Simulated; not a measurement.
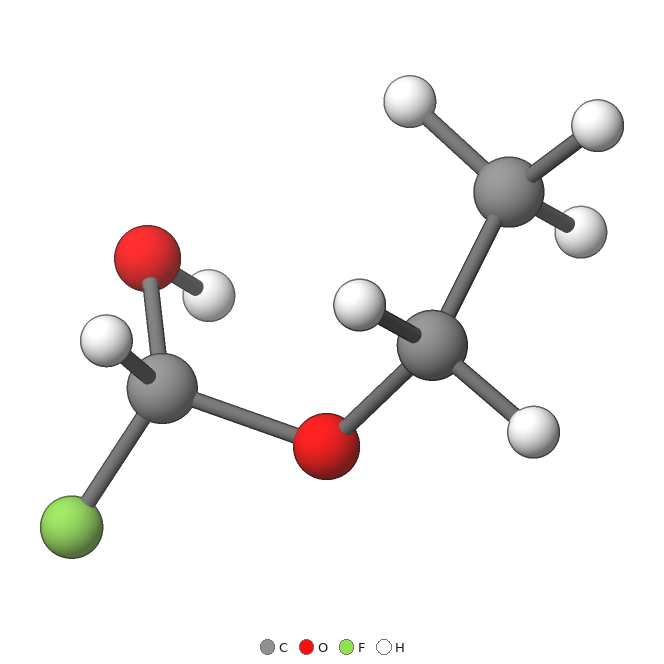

Computed geometry: PBE-D4/def2-SVP optimisation. No frequency run is at hand to confirm it as a minimum.

Draw it as a skeletal formula.

SMILES: CCO[C@@H](O)F

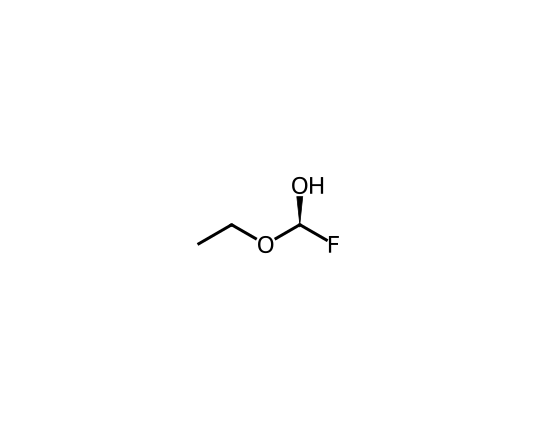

Timing: the run behind this (13 atoms in its input) took 24 s of wall time on 2 threads of AMD EPYC 7R13. The host was shared, so the time is rough. The program was a development build.
